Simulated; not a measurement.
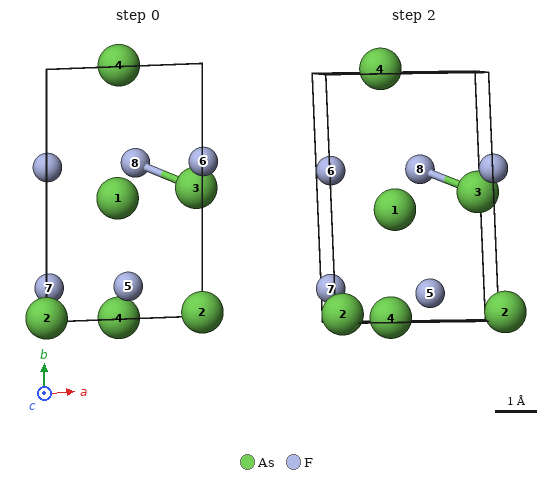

The structure of crystalline AsF (built on the zinc blende_216 type) (coarse preliminary run) before (left) and after (right) a relaxation, at one scale.

Style: ball-and-stick. Shown: the cell of the calculation, along the c axis.

Level of theory: DFT PBE, scalar-relativistic, plane waves, PAW.

Input file:
```yaml
crystal:
  lattice:
    - [2.7896495665, 2.7010765064, 0.0406408336]
    - [2.8284259718, -2.6585712444, 5.3953586906]
    - [2.6890406606, -2.6817492677, -5.3372550466]
  atoms:
    - { symbol: As, position: [0.4562392647, 0.479053534, 0.9830333497] }
    - { symbol: As, position: [0.0006068691, 1.0150115655, 0.9910683904] }
    - { symbol: As, position: [-0.0390398883, 0.5088021775, 0.5066421144] }
    - { symbol: As, position: [0.4640934361, 0.0056600451, 0.5124111957] }
    - { symbol: F, position: [0.5244440055, 0.1287983916, 0.8851705382] }
    - { symbol: F, position: [0.0059264563, 0.6117372969, 0.8712311466] }
    - { symbol: F, position: [0.0172084846, 0.1341914734, 0.371461753] }
    - { symbol: F, position: [0.5705213719, 0.6167455161, 0.378981512] }
basis:
  ecutwfc: 420
kpoints:
  mp_grid: { grid: [6, 4, 4] }
hamiltonian:
  xc: pbe
scf:
  occupations: { method: gaussian, width: 0.1 }
output:
  forces: true
  stress: true
  eigenvalues: true
relax:
  adjacent_minimum: "off"
  f_tol: 0.015
  max_steps: 120
  cell: { stress_tol: 0.15 }
```

Command:
```bash
dft run input.yaml --threads 1 --pin off --max-ram 2560MiB --backend cpu --events-out ev --progress --plain --runs-dir out
```

### Describe what moved and what it gained.

The run was cut off at its time limit before the relaxation converged, so the last structure is only a point on the way. After 2 geometry steps the energy has fallen by 373 meV per atom. Largest force component: 0.98 eV/Å at the start, 2.7 eV/Å at the end. Pressure: 0.58 GPa at the start and −2.14 GPa at the end. The atom that moves furthest relative to the cell is As4 (0.37 Å roughly along [−3 0 1]). By element the largest moves are As 0.37 Å, F 0.31 Å. The volume changes by +0.3 %, with a 3.883 → 4.060 Å (+4.5 %), b 6.647 → 6.556 Å (−1.4 %), c 6.550 → 6.422 Å (−2.0 %), α 108.8° → 109.4°, β 89.9° → 84.1°, γ 87.9° → 92.4°. Some distances before and after: As2–As4 3.595 → 2.966 Å, As1–As2 3.625 → 3.059 Å, As1–As4 3.624 → 3.226 Å, As3–F8 1.956 → 1.921 Å. The space group stays P1 (No. 1). The run took 3.4 min on 1 thread of Arm Neoverse V2 (shared host), peak memory 0.56 GiB.
